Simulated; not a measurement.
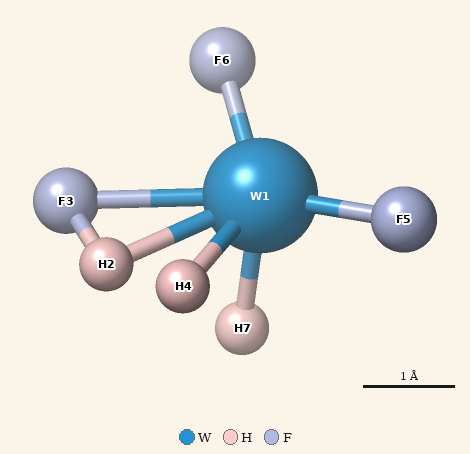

Fig. 1: The structure as given in the input (ball-and-stick view, seen at a tilt; atoms are numbered from 1 in the order of the input). Sticks mark near contacts. Bond lengths as drawn: F–H 1.15 Å, F–W 1.83 to 2.16 Å and H–W 1.68 to 1.98 Å.

## WH₃F₃: molecular dynamics (part 1 of 2)

WH₃F₃, computed with RKS PBE/def2-SVP.

It belongs to a series of runs on one base structure; here: dynamics from the highest image of the converged band. Figures and captions count atoms from 1; the log counts them from 0 in places.

### Input file
```yaml
crystal:
  periodic: [false, false, false]
  atoms:
    - { symbol: W, position_ang: [-0.359045, -0.392042, -0.013094] }
    - { symbol: H, position_ang: [1.024918, 0.785332, 0.763488] }
    - { symbol: F, position_ang: [1.675054, -0.153961, 0.679102] }
    - { symbol: H, position_ang: [0.037853, 1.182887, 0.7738] }
    - { symbol: F, position_ang: [-2.13149, 0.066314, -0.093987] }
    - { symbol: F, position_ang: [0.282676, -2.133486, 0.106935] }
    - { symbol: H, position_ang: [0.279534, 0.514957, -1.276646] }
basis:
  gaussian: { orbitals: def2-SVP }
hamiltonian:
  xc: pbe
md:
  timestep: 0.5
  n_steps: 90
  ensemble: nve
  temperature: 100.0
  initial_velocities: maxwell_boltzmann
  seed: 6450
```

Machine: 1 thread of Arm Neoverse V2, 24 GiB of memory available, shared host.

Launch command:
```bash
dft run input.yaml --threads 1 --pin off --max-ram 2048MiB --backend cpu --events-out ev --progress --plain --runs-dir out
```

### What the program printed
```
Engine: dft, aarch64-unknown-linux-gnu
Functional definition: PBE
  parameter kappa = 0.804
  parameter beta = 0.06672455060314922
  exchange = pbe_x(kappa = kappa, mu = beta*pi^2/3)
  correlation = pbe_c(beta = beta)
925 factors; their error is unknown
mean field evaluation 1: about -10009.4593 eV, gradient 4.5e1 eV
mean field evaluation 2: about -9980.8349 eV, gradient 1.4e2 eV
mean field evaluation 4: about -10012.7184 eV, gradient 9.0e0 eV
mean field evaluation 8: about -10012.8784 eV, gradient 1.2e-1 eV
mean field evaluation 16: about -10012.8145 eV, gradient 2.7e-3 eV
mean field -10012.81447234 eV, -367.9641449291 hartree, gradient 5.3e-6 eV, S^2 0.000000; 0 other end points of the search recorded, 0 dependent functions left out
the calculation of the forces begins
reference -10012.81453491 eV, -367.9641472285 hartree; 22, 22 occupied and 67, 67 virtual orbitals, 925 factors
md step     0: t =     0.00 fs  T =   100.0 K  F+E_penalty+E_count = -10012.81447234 eV  E_kin = 0.064630 eV  conserved = -10012.74984234 eV  (33 SCF iters)
these checks for a lower state are left out or cut short: starts, cluster_reference, orbital_swaps, neighbouring_geometries, increment
925 factors; their error is unknown
mean field -10012.81413097 eV, -367.9641323841 hartree, gradient 1.6e-5 eV, S^2 0.000000; 0 other end points of the search recorded, 0 dependent functions left out
the calculation of the forces begins
reference -10012.81419360 eV, -367.9641346856 hartree; 22, 22 occupied and 67, 67 virtual orbitals, 925 factors
md step     1: t =     0.50 fs  T =    99.5 K  F+E_penalty+E_count = -10012.81413097 eV  E_kin = 0.064290 eV  conserved = -10012.74984076 eV  (34 SCF iters)
[... from here on the SCF iterations and repeated set-up lines of each step are left out, up to the last step ...]
md step     2: t =     1.00 fs  T =    97.9 K  F+E_penalty+E_count = -10012.81312551 eV  E_kin = 0.063288 eV  conserved = -10012.74983738 eV  (34 SCF iters)
md step     3: t =     1.50 fs  T =    95.4 K  F+E_penalty+E_count = -10012.81150676 eV  E_kin = 0.061674 eV  conserved = -10012.74983253 eV  (34 SCF iters)
md step     4: t =     2.00 fs  T =    92.1 K  F+E_penalty+E_count = -10012.80934957 eV  E_kin = 0.059523 eV  conserved = -10012.74982652 eV  (34 SCF iters)
md step     5: t =     2.50 fs  T =    88.1 K  F+E_penalty+E_count = -10012.80674817 eV  E_kin = 0.056928 eV  conserved = -10012.74982007 eV  (34 SCF iters)
md step     6: t =     3.00 fs  T =    83.5 K  F+E_penalty+E_count = -10012.80380887 eV  E_kin = 0.053996 eV  conserved = -10012.74981284 eV  (34 SCF iters)
md step     7: t =     3.50 fs  T =    78.7 K  F+E_penalty+E_count = -10012.80064600 eV  E_kin = 0.050840 eV  conserved = -10012.74980557 eV  (34 SCF iters)
md step     8: t =     4.00 fs  T =    73.6 K  F+E_penalty+E_count = -10012.79737432 eV  E_kin = 0.047576 eV  conserved = -10012.74979865 eV  (34 SCF iters)
md step     9: t =     4.50 fs  T =    68.6 K  F+E_penalty+E_count = -10012.79410377 eV  E_kin = 0.044311 eV  conserved = -10012.74979232 eV  (35 SCF iters)
md step    10: t =     5.00 fs  T =    63.7 K  F+E_penalty+E_count = -10012.79093476 eV  E_kin = 0.041148 eV  conserved = -10012.74978686 eV  (35 SCF iters)
md step    11: t =     5.50 fs  T =    59.1 K  F+E_penalty+E_count = -10012.78795428 eV  E_kin = 0.038172 eV  conserved = -10012.74978241 eV  (35 SCF iters)
md step    12: t =     6.00 fs  T =    54.9 K  F+E_penalty+E_count = -10012.78523328 eV  E_kin = 0.035454 eV  conserved = -10012.74977914 eV  (35 SCF iters)
md step    13: t =     6.50 fs  T =    51.1 K  F+E_penalty+E_count = -10012.78282477 eV  E_kin = 0.033048 eV  conserved = -10012.74977696 eV  (35 SCF iters)
md step    14: t =     7.00 fs  T =    47.9 K  F+E_penalty+E_count = -10012.78076364 eV  E_kin = 0.030988 eV  conserved = -10012.74977591 eV  (35 SCF iters)
md step    15: t =     7.50 fs  T =    45.3 K  F+E_penalty+E_count = -10012.77906663 eV  E_kin = 0.029291 eV  conserved = -10012.74977592 eV  (35 SCF iters)
md step    16: t =     8.00 fs  T =    43.3 K  F+E_penalty+E_count = -10012.77773344 eV  E_kin = 0.027957 eV  conserved = -10012.74977690 eV  (35 SCF iters)
md step    17: t =     8.50 fs  T =    41.7 K  F+E_penalty+E_count = -10012.77674822 eV  E_kin = 0.026969 eV  conserved = -10012.74977873 eV  (35 SCF iters)
md step    18: t =     9.00 fs  T =    40.7 K  F+E_penalty+E_count = -10012.77608166 eV  E_kin = 0.026300 eV  conserved = -10012.74978126 eV  (35 SCF iters)
md step    19: t =     9.50 fs  T =    40.1 K  F+E_penalty+E_count = -10012.77569330 eV  E_kin = 0.025909 eV  conserved = -10012.74978431 eV  (32 SCF iters)
md step    20: t =    10.00 fs  T =    39.8 K  F+E_penalty+E_count = -10012.77553434 eV  E_kin = 0.025747 eV  conserved = -10012.74978772 eV  (35 SCF iters)
md step    21: t =    10.50 fs  T =    39.9 K  F+E_penalty+E_count = -10012.77555058 eV  E_kin = 0.025759 eV  conserved = -10012.74979127 eV  (35 SCF iters)
md step    22: t =    11.00 fs  T =    40.1 K  F+E_penalty+E_count = -10012.77568592 eV  E_kin = 0.025891 eV  conserved = -10012.74979472 eV  (35 SCF iters)
md step    23: t =    11.50 fs  T =    40.4 K  F+E_penalty+E_count = -10012.77588603 eV  E_kin = 0.026088 eV  conserved = -10012.74979784 eV  (34 SCF iters)
md step    24: t =    12.00 fs  T =    40.7 K  F+E_penalty+E_count = -10012.77610228 eV  E_kin = 0.026302 eV  conserved = -10012.74980037 eV  (34 SCF iters)
md step    25: t =    12.50 fs  T =    41.0 K  F+E_penalty+E_count = -10012.77629569 eV  E_kin = 0.026494 eV  conserved = -10012.74980208 eV  (35 SCF iters)
md step    26: t =    13.00 fs  T =    41.2 K  F+E_penalty+E_count = -10012.77644069 eV  E_kin = 0.026638 eV  conserved = -10012.74980275 eV  (35 SCF iters)
md step    27: t =    13.50 fs  T =    41.4 K  F+E_penalty+E_count = -10012.77652817 eV  E_kin = 0.026726 eV  conserved = -10012.74980225 eV  (34 SCF iters)
md step    28: t =    14.00 fs  T =    41.4 K  F+E_penalty+E_count = -10012.77656750 eV  E_kin = 0.026767 eV  conserved = -10012.74980040 eV  (34 SCF iters)
md step    29: t =    14.50 fs  T =    41.5 K  F+E_penalty+E_count = -10012.77658774 eV  E_kin = 0.026790 eV  conserved = -10012.74979753 eV  (34 SCF iters)
md step    30: t =    15.00 fs  T =    41.5 K  F+E_penalty+E_count = -10012.77663567 eV  E_kin = 0.026842 eV  conserved = -10012.74979369 eV  (34 SCF iters)
md step    31: t =    15.50 fs  T =    41.8 K  F+E_penalty+E_count = -10012.77677326 eV  E_kin = 0.026984 eV  conserved = -10012.74978919 eV  (34 SCF iters)
md step    32: t =    16.00 fs  T =    42.2 K  F+E_penalty+E_count = -10012.77707251 eV  E_kin = 0.027288 eV  conserved = -10012.74978447 eV  (34 SCF iters)
md step    33: t =    16.50 fs  T =    43.1 K  F+E_penalty+E_count = -10012.77760870 eV  E_kin = 0.027829 eV  conserved = -10012.74978000 eV  (34 SCF iters)
md step    34: t =    17.00 fs  T =    44.4 K  F+E_penalty+E_count = -10012.77845273 eV  E_kin = 0.028676 eV  conserved = -10012.74977639 eV  (34 SCF iters)
md step    35: t =    17.50 fs  T =    46.2 K  F+E_penalty+E_count = -10012.77966276 eV  E_kin = 0.029889 eV  conserved = -10012.74977395 eV  (34 SCF iters)
md step    36: t =    18.00 fs  T =    48.7 K  F+E_penalty+E_count = -10012.78127730 eV  E_kin = 0.031504 eV  conserved = -10012.74977309 eV  (34 SCF iters)
md step    37: t =    18.50 fs  T =    51.9 K  F+E_penalty+E_count = -10012.78330935 eV  E_kin = 0.033535 eV  conserved = -10012.74977408 eV  (34 SCF iters)
md step    38: t =    19.00 fs  T =    55.6 K  F+E_penalty+E_count = -10012.78574308 eV  E_kin = 0.035966 eV  conserved = -10012.74977691 eV  (32 SCF iters)
md step    39: t =    19.50 fs  T =    60.0 K  F+E_penalty+E_count = -10012.78853378 eV  E_kin = 0.038752 eV  conserved = -10012.74978138 eV  (34 SCF iters)
md step    40: t =    20.00 fs  T =    64.7 K  F+E_penalty+E_count = -10012.79161064 eV  E_kin = 0.041824 eV  conserved = -10012.74978709 eV  (34 SCF iters)
md step    41: t =    20.50 fs  T =    69.8 K  F+E_penalty+E_count = -10012.79488280 eV  E_kin = 0.045089 eV  conserved = -10012.74979352 eV  (34 SCF iters)
md step    42: t =    21.00 fs  T =    75.0 K  F+E_penalty+E_count = -10012.79824749 eV  E_kin = 0.048447 eV  conserved = -10012.74980017 eV  (34 SCF iters)
md step    43: t =    21.50 fs  T =    80.1 K  F+E_penalty+E_count = -10012.80159930 eV  E_kin = 0.051793 eV  conserved = -10012.74980634 eV  (34 SCF iters)
md step    44: t =    22.00 fs  T =    85.1 K  F+E_penalty+E_count = -10012.80484043 eV  E_kin = 0.055029 eV  conserved = -10012.74981143 eV  (34 SCF iters)
md step    45: t =    22.50 fs  T =    89.9 K  F+E_penalty+E_count = -10012.80788997 eV  E_kin = 0.058075 eV  conserved = -10012.74981492 eV  (34 SCF iters)
md step    46: t =    23.00 fs  T =    94.2 K  F+E_penalty+E_count = -10012.81069196 eV  E_kin = 0.060876 eV  conserved = -10012.74981644 eV  (33 SCF iters)
md step    47: t =    23.50 fs  T =    98.1 K  F+E_penalty+E_count = -10012.81322130 eV  E_kin = 0.063406 eV  conserved = -10012.74981578 eV  (33 SCF iters)
md step    48: t =    24.00 fs  T =   101.6 K  F+E_penalty+E_count = -10012.81548733 eV  E_kin = 0.065674 eV  conserved = -10012.74981287 eV  (34 SCF iters)
md step    49: t =    24.50 fs  T =   104.8 K  F+E_penalty+E_count = -10012.81753498 eV  E_kin = 0.067727 eV  conserved = -10012.74980779 eV  (34 SCF iters)
md step    50: t =    25.00 fs  T =   107.8 K  F+E_penalty+E_count = -10012.81944355 eV  E_kin = 0.069643 eV  conserved = -10012.74980076 eV  (34 SCF iters)
md step    51: t =    25.50 fs  T =   110.7 K  F+E_penalty+E_count = -10012.82132359 eV  E_kin = 0.071531 eV  conserved = -10012.74979210 eV  (34 SCF iters)
md step    52: t =    26.00 fs  T =   113.8 K  F+E_penalty+E_count = -10012.82331231 eV  E_kin = 0.073530 eV  conserved = -10012.74978224 eV  (34 SCF iters)
md step    53: t =    26.50 fs  T =   117.3 K  F+E_penalty+E_count = -10012.82556782 eV  E_kin = 0.075796 eV  conserved = -10012.74977142 eV  (34 SCF iters)
md step    54: t =    27.00 fs  T =   121.5 K  F+E_penalty+E_count = -10012.82826391 eV  E_kin = 0.078504 eV  conserved = -10012.74976008 eV  (34 SCF iters)
md step    55: t =    27.50 fs  T =   126.6 K  F+E_penalty+E_count = -10012.83158458 eV  E_kin = 0.081836 eV  conserved = -10012.74974843 eV  (34 SCF iters)
md step    56: t =    28.00 fs  T =   133.0 K  F+E_penalty+E_count = -10012.83572042 eV  E_kin = 0.085984 eV  conserved = -10012.74973670 eV  (34 SCF iters)
md step    57: t =    28.50 fs  T =   141.0 K  F+E_penalty+E_count = -10012.84086659 eV  E_kin = 0.091142 eV  conserved = -10012.74972484 eV  (34 SCF iters)
md step    58: t =    29.00 fs  T =   150.9 K  F+E_penalty+E_count = -10012.84722360 eV  E_kin = 0.097511 eV  conserved = -10012.74971273 eV  (34 SCF iters)
md step    59: t =    29.50 fs  T =   162.9 K  F+E_penalty+E_count = -10012.85500050 eV  E_kin = 0.105300 eV  conserved = -10012.74970000 eV  (34 SCF iters)
md step    60: t =    30.00 fs  T =   177.5 K  F+E_penalty+E_count = -10012.86442028 eV  E_kin = 0.114734 eV  conserved = -10012.74968591 eV  (34 SCF iters)
md step    61: t =    30.50 fs  T =   195.0 K  F+E_penalty+E_count = -10012.87572755 eV  E_kin = 0.126057 eV  conserved = -10012.74967020 eV  (34 SCF iters)
md step    62: t =    31.00 fs  T =   215.9 K  F+E_penalty+E_count = -10012.88919403 eV  E_kin = 0.139541 eV  conserved = -10012.74965263 eV  (33 SCF iters)
md step    63: t =    31.50 fs  T =   240.6 K  F+E_penalty+E_count = -10012.90512165 eV  E_kin = 0.155488 eV  conserved = -10012.74963336 eV  (34 SCF iters)
md step    64: t =    32.00 fs  T =   269.6 K  F+E_penalty+E_count = -10012.92383927 eV  E_kin = 0.174226 eV  conserved = -10012.74961311 eV  (34 SCF iters)
md step    65: t =    32.50 fs  T =   303.4 K  F+E_penalty+E_count = -10012.94569172 eV  E_kin = 0.196099 eV  conserved = -10012.74959294 eV  (35 SCF iters)
md step    66: t =    33.00 fs  T =   342.6 K  F+E_penalty+E_count = -10012.97102217 eV  E_kin = 0.221448 eV  conserved = -10012.74957452 eV  (35 SCF iters)
md step    67: t =    33.50 fs  T =   387.7 K  F+E_penalty+E_count = -10013.00015060 eV  E_kin = 0.250591 eV  conserved = -10012.74955952 eV  (35 SCF iters)
md step    68: t =    34.00 fs  T =   439.1 K  F+E_penalty+E_count = -10013.03335418 eV  E_kin = 0.283805 eV  conserved = -10012.74954879 eV  (35 SCF iters)
md step    69: t =    34.50 fs  T =   497.2 K  F+E_penalty+E_count = -10013.07085603 eV  E_kin = 0.321313 eV  conserved = -10012.74954265 eV  (35 SCF iters)
md step    70: t =    35.00 fs  T =   562.1 K  F+E_penalty+E_count = -10013.11282335 eV  E_kin = 0.363282 eV  conserved = -10012.74954182 eV  (35 SCF iters)
md step    71: t =    35.50 fs  T =   634.1 K  F+E_penalty+E_count = -10013.15936833 eV  E_kin = 0.409821 eV  conserved = -10012.74954687 eV  (35 SCF iters)
md step    72: t =    36.00 fs  T =   713.3 K  F+E_penalty+E_count = -10013.21054598 eV  E_kin = 0.460987 eV  conserved = -10012.74955861 eV  (34 SCF iters)
md step    73: t =    36.50 fs  T =   799.6 K  F+E_penalty+E_count = -10013.26634133 eV  E_kin = 0.516761 eV  conserved = -10012.74957993 eV  (34 SCF iters)
md step    74: t =    37.00 fs  T =   892.8 K  F+E_penalty+E_count = -10013.32663632 eV  E_kin = 0.577023 eV  conserved = -10012.74961361 eV  (34 SCF iters)
md step    75: t =    37.50 fs  T =   992.6 K  F+E_penalty+E_count = -10013.39116606 eV  E_kin = 0.641503 eV  conserved = -10012.74966313 eV  (34 SCF iters)
md step    76: t =    38.00 fs  T =  1098.2 K  F+E_penalty+E_count = -10013.45946722 eV  E_kin = 0.709736 eV  conserved = -10012.74973131 eV  (34 SCF iters)
md step    77: t =    38.50 fs  T =  1208.4 K  F+E_penalty+E_count = -10013.53083136 eV  E_kin = 0.781011 eV  conserved = -10012.74982006 eV  (32 SCF iters)
md step    78: t =    39.00 fs  T =  1321.9 K  F+E_penalty+E_count = -10013.60427076 eV  E_kin = 0.854342 eV  conserved = -10012.74992898 eV  (34 SCF iters)
md step    79: t =    39.50 fs  T =  1436.6 K  F+E_penalty+E_count = -10013.67851504 eV  E_kin = 0.928461 eV  conserved = -10012.75005419 eV  (34 SCF iters)
md step    80: t =    40.00 fs  T =  1550.2 K  F+E_penalty+E_count = -10013.75205992 eV  E_kin = 1.001873 eV  conserved = -10012.75018729 eV  (34 SCF iters)
md step    81: t =    40.50 fs  T =  1660.1 K  F+E_penalty+E_count = -10013.82326484 eV  E_kin = 1.072944 eV  conserved = -10012.75032110 eV  (34 SCF iters)
md step    82: t =    41.00 fs  T =  1763.9 K  F+E_penalty+E_count = -10013.89045460 eV  E_kin = 1.140009 eV  conserved = -10012.75044586 eV  (34 SCF iters)
md step    83: t =    41.50 fs  T =  1859.0 K  F+E_penalty+E_count = -10013.95204627 eV  E_kin = 1.201495 eV  conserved = -10012.75055127 eV  (34 SCF iters)
md step    84: t =    42.00 fs  T =  1943.4 K  F+E_penalty+E_count = -10014.00667472 eV  E_kin = 1.256039 eV  conserved = -10012.75063596 eV  (34 SCF iters)
md step    85: t =    42.50 fs  T =  2015.4 K  F+E_penalty+E_count = -10014.05323652 eV  E_kin = 1.302538 eV  conserved = -10012.75069829 eV  (34 SCF iters)
md step    86: t =    43.00 fs  T =  2073.6 K  F+E_penalty+E_count = -10014.09092367 eV  E_kin = 1.340190 eV  conserved = -10012.75073385 eV  (34 SCF iters)
md step    87: t =    43.50 fs  T =  2117.5 K  F+E_penalty+E_count = -10014.11926208 eV  E_kin = 1.368512 eV  conserved = -10012.75075008 eV  (34 SCF iters)
md step    88: t =    44.00 fs  T =  2146.5 K  F+E_penalty+E_count = -10014.13804734 eV  E_kin = 1.387294 eV  conserved = -10012.75075302 eV  (34 SCF iters)
md step    89: t =    44.50 fs  T =  2160.8 K  F+E_penalty+E_count = -10014.14729104 eV  E_kin = 1.396552 eV  conserved = -10012.75073913 eV  (34 SCF iters)
these checks for a lower state are left out or cut short: starts, cluster_reference, orbital_swaps, neighbouring_geometries, increment
925 factors; their error is unknown
mean field -10014.14724569 eV, -368.0131234463 hartree, gradient 1.7e-5 eV, S^2 0.000000; 0 other end points of the search recorded, 0 dependent functions left out
the calculation of the forces begins
reference -10014.14731202 eV, -368.0131258839 hartree; 22, 22 occupied and 67, 67 virtual orbitals, 925 factors
925 factors; their error is unknown
mean field evaluation 768: about -10014.1472 eV, gradient 1.1e-4 eV
mean field -10014.14724569 eV, -368.0131234463 hartree, gradient 2.8e-5 eV, S^2 0.000000; 1 other end points of the search recorded, 0 dependent functions left out
the calculation of the forces begins
reference -10014.14731202 eV, -368.0131258839 hartree; 22, 22 occupied and 67, 67 virtual orbitals, 925 factors
md step    90: t =    45.00 fs  T =  2160.8 K  F+E_penalty+E_count = -10014.14724569 eV  E_kin = 1.396533 eV  conserved = -10012.75071241 eV  (32 SCF iters)
```

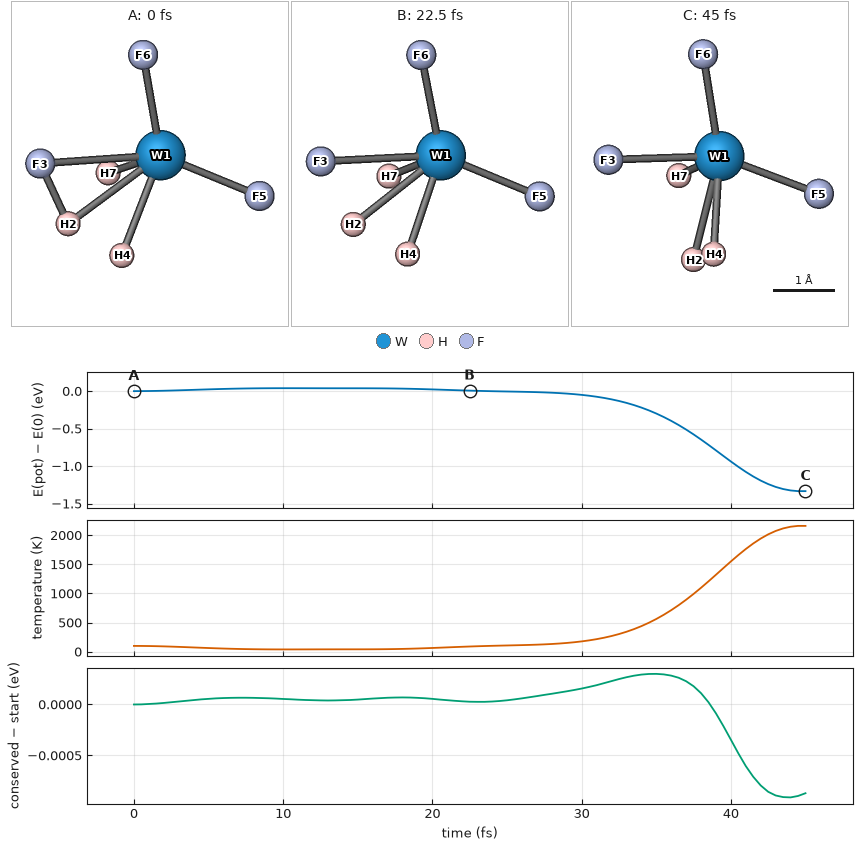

Fig. 2: Frames of the molecular dynamics (ball-and-stick, seen at a tilt) above the curves, on which the letters mark them. The trajectory kept here has 91 frames over 45 fs. The temperature starts at 100 K, ranges from 40 to 2161 K and averages 782 K over the second half. The potential energy ends 1.333 eV below its first value. The conserved quantity stays within 0.0012 eV. After an unweighted best fit of the last frame on the first, the root-mean-square displacement is 0.54 Å, and H2 has moved furthest (1.15 Å).

```
Total energy: -10014.14731202 eV, -368.0131258839 hartree
Atom 0 at    -0.334865    -0.385990     0.011777 Å, force     2.352048     2.737558     0.844128 eV/Å
Atom 1 at    -0.234288     1.467712     0.079618 Å, force     0.460151    -1.088348     0.187710 eV/Å
Atom 2 at     1.541488    -0.229028     0.565278 Å, force    -1.887591     0.529115    -0.577379 eV/Å
Atom 3 at    -0.421150     0.937176     1.125185 Å, force    -0.057693    -0.036190    -0.031383 eV/Å
Atom 4 at    -2.114878     0.074704    -0.174251 Å, force    -0.091893    -0.708179    -0.190390 eV/Å
Atom 5 at     0.265949    -2.150480     0.080554 Å, force    -0.591650    -1.278891    -0.192389 eV/Å
Atom 6 at     0.107345     0.551461    -1.324880 Å, force    -0.183372    -0.155065    -0.040295 eV/Å
Dipole moment:    -0.420013     0.054130    -0.050924 e Å
```

The PBE/def2-SVP dynamics run behind this (7 atoms in its input) took 4.8 min (wall time) on one thread of Arm Neoverse V2. The machine was shared, and the program was a development build.
